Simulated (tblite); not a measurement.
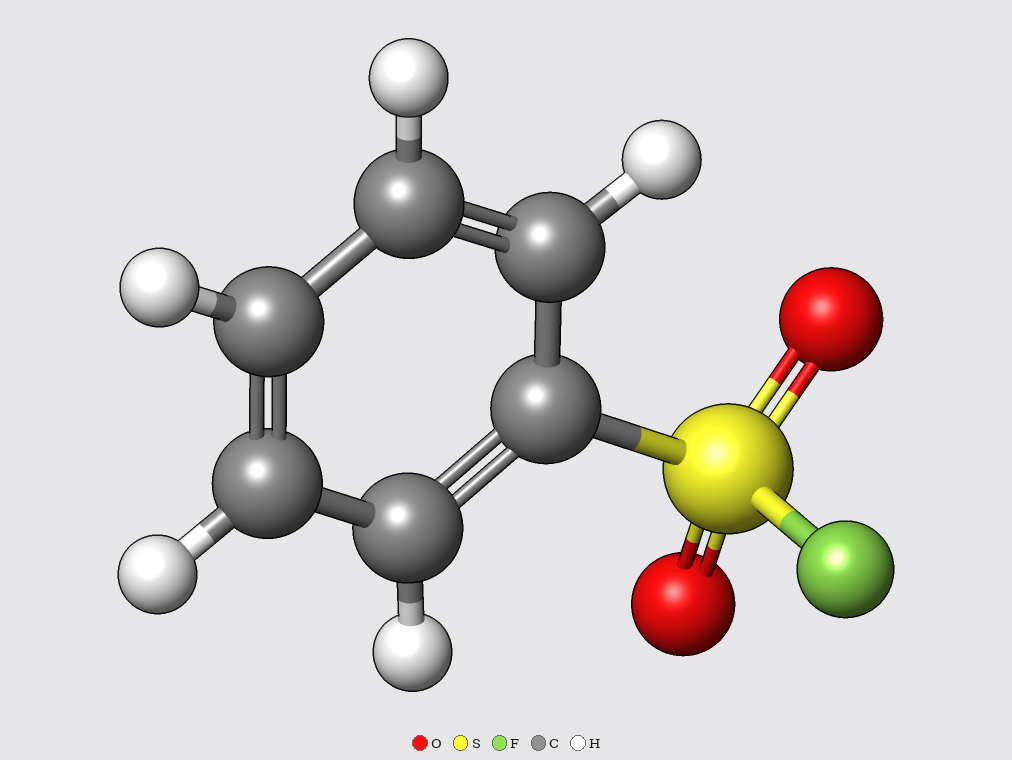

The picture comes from a calculation with tblite.

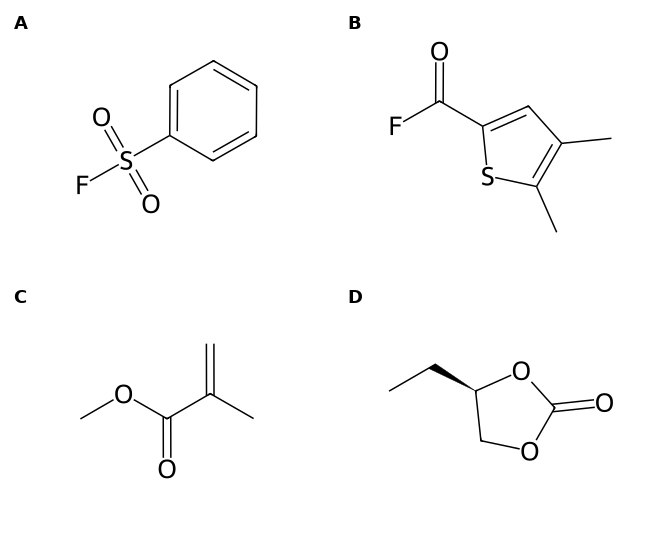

**The first picture shows one of the molecules drawn in the second. Which?**

A, `O=S(=O)(F)c1ccccc1`.

Cost: one of the runs behind this, the GFN2-xTB harmonic vibrations run (17 atoms in its input), took 0.63 s on one thread of Arm Neoverse V2, with a peak memory of 0.18 GiB. The host was shared, so the time is rough.
